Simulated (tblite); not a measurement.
# Geometry relaxation, with input and output: C10H18 (part 1 of 2)

The run: geometry relaxation of C10H18. Method and program: GFN2-xTB geometry optimisation, gas phase (tblite 0.8.0).

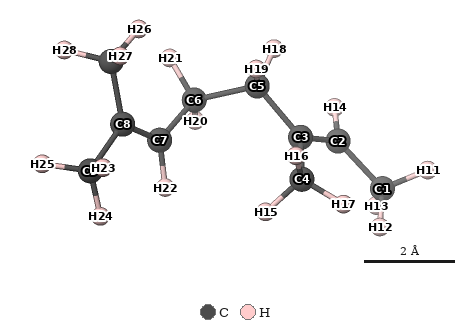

**Figure 1.** The structure as given in the input (ball-and-stick view, seen at a tilt; atoms are numbered from 1 in the order of the input). Bond lengths as drawn: C–C 1.35 to 1.52 Å and C–H 1.08 to 1.11 Å.

## Key numbers

- outcome: converged
- total energy: −831.3937 eV
- hardware: 1 CPU thread, shared host
- wall time: 2 s
- peak memory: 0.22 GiB

## Input
```
{"job": {"xc": "GFN2-xTB", "basis": "xTB", "kind": "relax"}, "charge": 0, "multiplicity": 1}
C     -4.182300    -0.260600    -0.417200
C     -2.952000     0.575500    -0.486200
C     -1.688200     0.160100    -0.774600
C     -1.343900    -1.231800    -1.201600
C     -0.550500     1.158900    -0.765300
C      0.268600     1.183000     0.520500
C      1.152200    -0.020000     0.714600
C      2.444000    -0.163400     0.349000
C      3.193000    -1.441700     0.648200
C      3.234600     0.864200    -0.393500
H     -4.871000     0.026100    -1.228500
H     -4.006600    -1.334700    -0.480600
H     -4.708000    -0.075400     0.544500
H     -3.100000     1.617800    -0.223300
H     -0.917000    -1.785100    -0.352300
H     -0.616300    -1.225100    -1.997800
H     -2.204300    -1.796300    -1.561200
H     -0.955100     2.165200    -0.925300
H      0.100800     0.984700    -1.632300
H     -0.388900     1.271300     1.396300
H      0.878600     2.101900     0.544200
H      0.664600    -0.842500     1.244900
H      3.526700    -1.905300    -0.269200
H      2.567600    -2.171800     1.189300
H      4.068900    -1.216700     1.265300
H      2.639000     1.732300    -0.694800
H      3.660300     0.434500    -1.310700
H      4.064400     1.222300     0.229900
```

The first line tells a small driver script what to run in tblite; the rest is the geometry in Å.

Launched with:
```bash
OMP_NUM_THREADS=1 python <driver script> task.json out
```

## The program's output
```
step      E/eV     max force
  0    -831.23050    1.865
  1    -831.28828    1.483
  2    -831.31819    0.217
  3    -831.32657    0.225
  4    -831.33794    0.221
  5    -831.34033    0.101
  6    -831.34334    0.163
  7    -831.34469    0.158
  8    -831.34584    0.067
  9    -831.34679    0.056
 10    -831.34760    0.097
 11    -831.34839    0.107
 12    -831.34916    0.071
 13    -831.34989    0.055
 14    -831.35061    0.051
 15    -831.35135    0.074
 16    -831.35211    0.067
 17    -831.35279    0.056
 18    -831.35333    0.045
 19    -831.35378    0.047
 20    -831.35424    0.049
 21    -831.35472    0.053
 22    -831.35519    0.051
 23    -831.35566    0.057
 24    -831.35615    0.062
 25    -831.35666    0.045
 26    -831.35712    0.047
 27    -831.35748    0.038
 28    -831.35748    0.038
 29    -831.35765    0.030
 30    -831.35807    0.039
 31    -831.35820    0.028
 32    -831.35845    0.065
 33    -831.35874    0.066
 34    -831.35896    0.037
 35    -831.35922    0.031
 36    -831.35945    0.045
 37    -831.35969    0.040
 38    -831.35992    0.028
 39    -831.36013    0.031
 40    -831.36032    0.040
 41    -831.36050    0.038
 42    -831.36066    0.029
 43    -831.36082    0.030
 44    -831.36096    0.037
 45    -831.36111    0.031
 46    -831.36128    0.033
 47    -831.36147    0.028
 48    -831.36167    0.031
 49    -831.36187    0.030
 50    -831.36207    0.025
 51    -831.36228    0.030
 52    -831.36248    0.030
 53    -831.36268    0.040
 54    -831.36291    0.041
 55    -831.36322    0.040
 56    -831.36360    0.044
 57    -831.36396    0.032
 58    -831.36421    0.030
 59    -831.36438    0.026
 60    -831.36453    0.025
 61    -831.36468    0.026
 62    -831.36483    0.028
 63    -831.36496    0.022
 64    -831.36505    0.018
 65    -831.36512    0.016
 66    -831.36519    0.022
 67    -831.36529    0.021
 68    -831.36540    0.021
 69    -831.36552    0.021
 70    -831.36565    0.021
 71    -831.36578    0.026
 72    -831.36593    0.025
 73    -831.36609    0.026
 74    -831.36623    0.031
 75    -831.36635    0.027
 76    -831.36647    0.025
 77    -831.36661    0.028
 78    -831.36680    0.038
 79    -831.36707    0.049
 80    -831.36749    0.053
 81    -831.36812    0.060
 82    -831.36887    0.058
 83    -831.36960    0.066
 84    -831.37034    0.066
 85    -831.37117    0.084
 86    -831.37174    0.107
 87    -831.37280    0.074
 88    -831.37365    0.058
 89    -831.37536    0.079
 90    -831.37629    0.096
 91    -831.37837    0.103
 92    -831.37953    0.079
 93    -831.38049    0.055
 94    -831.38107    0.043
 95    -831.38190    0.049
 96    -831.38236    0.050
 97    -831.38286    0.043
 98    -831.38325    0.033
 99    -831.38358    0.042
100    -831.38394    0.046
101    -831.38426    0.051
102    -831.38466    0.038
103    -831.38490    0.037
104    -831.38524    0.043
105    -831.38547    0.046
106    -831.38564    0.024
107    -831.38576    0.024
108    -831.38585    0.025
109    -831.38593    0.017
110    -831.38599    0.016
111    -831.38605    0.022
112    -831.38611    0.019
113    -831.38621    0.020
114    -831.38632    0.024
115    -831.38643    0.019
116    -831.38653    0.018
117    -831.38662    0.019
118    -831.38670    0.020
119    -831.38678    0.019
120    -831.38684    0.014
121    -831.38689    0.014
122    -831.38694    0.015
123    -831.38702    0.020
124    -831.38713    0.025
125    -831.38727    0.028
126    -831.38742    0.026
127    -831.38760    0.026
128    -831.38780    0.028
129    -831.38805    0.036
130    -831.38832    0.044
131    -831.38859    0.038
132    -831.38879    0.035
133    -831.38893    0.024
134    -831.38907    0.027
135    -831.38923    0.030
136    -831.38938    0.035
137    -831.38956    0.034
138    -831.38977    0.031
139    -831.38993    0.031
140    -831.39010    0.028
141    -831.39026    0.028
142    -831.39042    0.023
143    -831.39056    0.018
144    -831.39067    0.017
145    -831.39072    0.015
146    -831.39077    0.015
147    -831.39081    0.013
148    -831.39084    0.012
149    -831.39087    0.012
150    -831.39090    0.013
151    -831.39095    0.014
152    -831.39100    0.013
153    -831.39105    0.014
154    -831.39109    0.012
155    -831.39113    0.014
156    -831.39116    0.012
157    -831.39119    0.013
158    -831.39123    0.013
159    -831.39127    0.012
160    -831.39132    0.015
161    -831.39138    0.013
162    -831.39144    0.017
163    -831.39150    0.016
164    -831.39157    0.022
165    -831.39166    0.020
166    -831.39177    0.024
167    -831.39190    0.026
168    -831.39206    0.030
169    -831.39220    0.034
170    -831.39235    0.022
171    -831.39248    0.023
172    -831.39260    0.032
173    -831.39272    0.027
174    -831.39285    0.024
175    -831.39294    0.024
176    -831.39303    0.033
177    -831.39311    0.019
178    -831.39319    0.016
179    -831.39325    0.016
180    -831.39329    0.016
181    -831.39333    0.014
182    -831.39336    0.011
183    -831.39339    0.011
184    -831.39341    0.010
185    -831.39343    0.011
186    -831.39345    0.008
187    -831.39347    0.008
188    -831.39348    0.009
189    -831.39351    0.011
190    -831.39353    0.009
191    -831.39354    0.008
192    -831.39356    0.007
193    -831.39357    0.008
194    -831.39359    0.008
195    -831.39360    0.008
196    -831.39362    0.007
197    -831.39363    0.007
198    -831.39364    0.006
199    -831.39365    0.005
200    -831.39366    0.006
201    -831.39367    0.008
202    -831.39368    0.007
203    -831.39369    0.008
204    -831.39371    0.008
205    -831.39371    0.005
206    -831.39372    0.005
207    -831.39373    0.005
208    -831.39373    0.005
209    -831.39374    0.003
```

## Trajectory as extended XYZ (Å, eV, eV/Å), 12 frames, from step=0 to step=209
```
28
Properties=species:S:1:pos:R:3:forces:R:3 step=0 energy=-831.23050
C    -4.1823   -0.2606   -0.4172   -0.6300   0.0370   0.2810
C    -2.9520    0.5755   -0.4862    1.7650  -0.5860  -0.1400
C    -1.6882    0.1601   -0.7746   -1.5030   0.7700   0.0780
C    -1.3439   -1.2318   -1.2016   -0.1480  -0.3670   0.4900
C    -0.5505    1.1589   -0.7653   -0.3450   0.1800  -0.5940
C     0.2686    1.1830    0.5205    0.5760   0.2200   0.6240
C     1.1522   -0.0200    0.7146    0.8330  -0.2310  -0.1010
C     2.4440   -0.1634    0.3490   -1.3460  -0.2340   0.3170
C     3.1930   -1.4417    0.6482   -0.3460   0.1180   0.4720
C     3.2346    0.8642   -0.3935    0.1730   0.3230  -0.2230
H    -4.8710    0.0261   -1.2285    0.1600  -0.0920   0.2680
H    -4.0066   -1.3347   -0.4806    0.1330   0.1910  -0.0560
H    -4.7080   -0.0754    0.5445    0.2670  -0.0370  -0.5440
H    -3.1000    1.6178   -0.2233    0.0180  -0.0980  -0.0480
H    -0.9170   -1.7851   -0.3523   -0.0360   0.1150  -0.2520
H    -0.6163   -1.2251   -1.9978    0.3000   0.0920  -0.1480
H    -2.2043   -1.7963   -1.5612   -0.0270   0.1550   0.1040
H    -0.9551    2.1652   -0.9253   -0.1310  -0.0550   0.1650
H     0.1008    0.9847   -1.6323    0.0590  -0.2040   0.2430
H    -0.3889    1.2713    1.3963   -0.1080  -0.1610  -0.2490
H     0.8786    2.1019    0.5442   -0.0670  -0.2590  -0.2090
H     0.6646   -0.8425    1.2449    0.2460   0.2020  -0.2010
H     3.5267   -1.9053   -0.2692    0.1430  -0.0740  -0.2210
H     2.5676   -2.1718    1.1893    0.2200   0.4050  -0.2160
H     4.0689   -1.2167    1.2653   -0.0960  -0.0720  -0.1290
H     2.6390    1.7323   -0.6948    0.0690  -0.2600   0.1700
H     3.6603    0.4345   -1.3107   -0.0510   0.0300   0.2810
H     4.0644    1.2223    0.2299   -0.1290  -0.1090  -0.1620
28
Properties=species:S:1:pos:R:3:forces:R:3 step=19 energy=-831.35378
C    -4.1544   -0.2546   -0.4016    0.0080   0.0070  -0.0010
C    -2.9087    0.5693   -0.4568    0.0460  -0.0050  -0.0100
C    -1.6850    0.1736   -0.7917    0.0030   0.0130  -0.0230
C    -1.3284   -1.2309   -1.1834    0.0150   0.0100   0.0070
C    -0.5502    1.1661   -0.7927    0.0030  -0.0090   0.0100
C     0.2611    1.1741    0.5225   -0.0100   0.0090  -0.0170
C     1.1255   -0.0340    0.7144    0.0130   0.0110  -0.0130
C     2.3905   -0.1724    0.3341    0.0050  -0.0150  -0.0160
C     3.1619   -1.4252    0.6361    0.0030  -0.0010   0.0030
C     3.2001    0.8622   -0.3927   -0.0010  -0.0100   0.0100
H    -4.8231    0.0381   -1.2125   -0.0210  -0.0060   0.0020
H    -3.9503   -1.3170   -0.4866   -0.0110  -0.0080   0.0140
H    -4.6790   -0.0759    0.5360    0.0070  -0.0030   0.0130
H    -3.0599    1.6127   -0.2051   -0.0080  -0.0050  -0.0020
H    -0.9000   -1.7668   -0.3369   -0.0010   0.0100   0.0030
H    -0.5803   -1.2169   -1.9739   -0.0050  -0.0150  -0.0010
H    -2.1935   -1.7863   -1.5361    0.0280   0.0250  -0.0040
H    -0.9583    2.1710   -0.9328    0.0180  -0.0310  -0.0080
H     0.1260    0.9545   -1.6248    0.0030   0.0090   0.0440
H    -0.4380    1.2469    1.3589   -0.0080   0.0070  -0.0240
H     0.8820    2.0722    0.5267   -0.0190   0.0080   0.0170
H     0.6559   -0.8624    1.2298   -0.0110   0.0260  -0.0030
H     3.5154   -1.8887   -0.2850   -0.0110  -0.0040   0.0050
H     2.5559   -2.1455    1.1801   -0.0030   0.0050  -0.0180
H     4.0369   -1.1831    1.2396    0.0050  -0.0180  -0.0040
H     2.6168    1.7313   -0.6806   -0.0170  -0.0380   0.0210
H     3.6338    0.4250   -1.2926   -0.0240   0.0110   0.0080
H     4.0263    1.1898    0.2399   -0.0070   0.0160  -0.0110
28
Properties=species:S:1:pos:R:3:forces:R:3 step=38 energy=-831.35992
C    -4.1321   -0.2560   -0.3899   -0.0040  -0.0090   0.0100
C    -2.8888    0.5703   -0.4674    0.0030  -0.0060  -0.0250
C    -1.6662    0.1763   -0.8066   -0.0220   0.0120   0.0060
C    -1.3059   -1.2297   -1.1855    0.0040   0.0060  -0.0100
C    -0.5328    1.1680   -0.8031    0.0150  -0.0030   0.0210
C     0.2499    1.1792    0.5285    0.0180   0.0020   0.0150
C     1.1146   -0.0289    0.7278   -0.0220   0.0140   0.0040
C     2.3760   -0.1736    0.3386   -0.0180   0.0010   0.0020
C     3.1411   -1.4325    0.6274   -0.0060  -0.0040  -0.0050
C     3.1753    0.8641   -0.3928   -0.0070  -0.0030   0.0000
H    -4.8189    0.0303   -1.1888    0.0050  -0.0050   0.0220
H    -3.9305   -1.3195   -0.4697    0.0080   0.0010  -0.0040
H    -4.6366   -0.0731    0.5585   -0.0070   0.0010  -0.0020
H    -3.0445    1.6151   -0.2246    0.0080   0.0020   0.0010
H    -0.8908   -1.7621   -0.3303   -0.0030   0.0060  -0.0080
H    -0.5494   -1.2208   -1.9674    0.0140  -0.0170   0.0020
H    -2.1679   -1.7819   -1.5487    0.0050  -0.0030   0.0000
H    -0.9345    2.1722   -0.9596    0.0030  -0.0140  -0.0110
H     0.1596    0.9459   -1.6177    0.0100   0.0110   0.0150
H    -0.4664    1.2454    1.3507   -0.0020   0.0020  -0.0270
H     0.8649    2.0810    0.5499   -0.0050   0.0040   0.0160
H     0.6440   -0.8533    1.2490   -0.0070   0.0260  -0.0080
H     3.4816   -1.8910   -0.3004    0.0110  -0.0080  -0.0120
H     2.5311   -2.1524    1.1662   -0.0110  -0.0060   0.0060
H     4.0221   -1.2065    1.2276    0.0130  -0.0010  -0.0040
H     2.5811    1.7278   -0.6706   -0.0230   0.0010   0.0040
H     3.5985    0.4334   -1.2995    0.0080  -0.0060  -0.0090
H     4.0047    1.1997    0.2304    0.0130  -0.0050   0.0000
28
Properties=species:S:1:pos:R:3:forces:R:3 step=57 energy=-831.36396
C    -4.0938   -0.2688   -0.3754    0.0040   0.0090   0.0040
C    -2.8605    0.5694   -0.4845   -0.0120  -0.0040   0.0050
C    -1.6363    0.1800   -0.8225    0.0240   0.0060  -0.0010
C    -1.2729   -1.2279   -1.1952   -0.0060   0.0220   0.0040
C    -0.5062    1.1761   -0.8065    0.0060   0.0010  -0.0030
C     0.2333    1.2021    0.5500   -0.0170   0.0020  -0.0190
C     1.0935   -0.0073    0.7599   -0.0260   0.0120   0.0150
C     2.3432   -0.1730    0.3435   -0.0180   0.0130   0.0090
C     3.1001   -1.4407    0.6121    0.0010  -0.0010  -0.0010
C     3.1389    0.8555   -0.4035    0.0050   0.0050  -0.0060
H    -4.8080    0.0130   -1.1506   -0.0020  -0.0040   0.0090
H    -3.8869   -1.3313   -0.4612    0.0140   0.0200  -0.0060
H    -4.5672   -0.0881    0.5894   -0.0220  -0.0140  -0.0050
H    -3.0232    1.6157   -0.2493    0.0160  -0.0260   0.0000
H    -0.8882   -1.7655   -0.3287   -0.0120   0.0010  -0.0140
H    -0.4932   -1.2277   -1.9546   -0.0040   0.0080   0.0130
H    -2.1317   -1.7678   -1.5844    0.0230  -0.0190   0.0030
H    -0.9065    2.1755   -0.9942    0.0120  -0.0100   0.0050
H     0.2155    0.9421   -1.5910   -0.0110   0.0100  -0.0160
H    -0.5119    1.2581    1.3464    0.0220   0.0170  -0.0070
H     0.8389    2.1102    0.5917   -0.0020  -0.0260   0.0150
H     0.6193   -0.8187    1.2960   -0.0010  -0.0120   0.0030
H     3.4200   -1.8934   -0.3259    0.0030  -0.0190  -0.0130
H     2.4943   -2.1602    1.1560   -0.0110   0.0030   0.0110
H     3.9953   -1.2262    1.1950    0.0110  -0.0060   0.0120
H     2.5477    1.7257   -0.6670   -0.0080   0.0040   0.0000
H     3.5415    0.4211   -1.3176   -0.0010   0.0000  -0.0210
H     3.9841    1.1795    0.2044    0.0130   0.0070   0.0010
```

Hardware used: one thread of Arm Neoverse V1. The machine was shared with other jobs.
